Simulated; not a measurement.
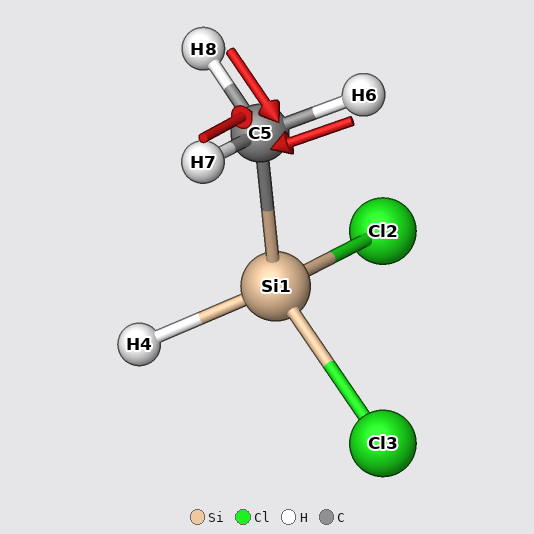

The arrows show one normal mode. Harmonic vibrations computed with RKS PBE0-D4/def2-TZVP at a stationary point of the same level.

> Describe the motion.

Mostly in-phase stretching of 3 C–H bonds.

> Estimate its harmonic wavenumber.

3055 cm⁻¹; it is mode 16 of 18 counted from the lowest.

Cost: the PBE0-D4/def2-TZVP vibrational analysis behind this (8 atoms in its input) took 70 s on 4 threads (processor not recorded). The program was a development build.
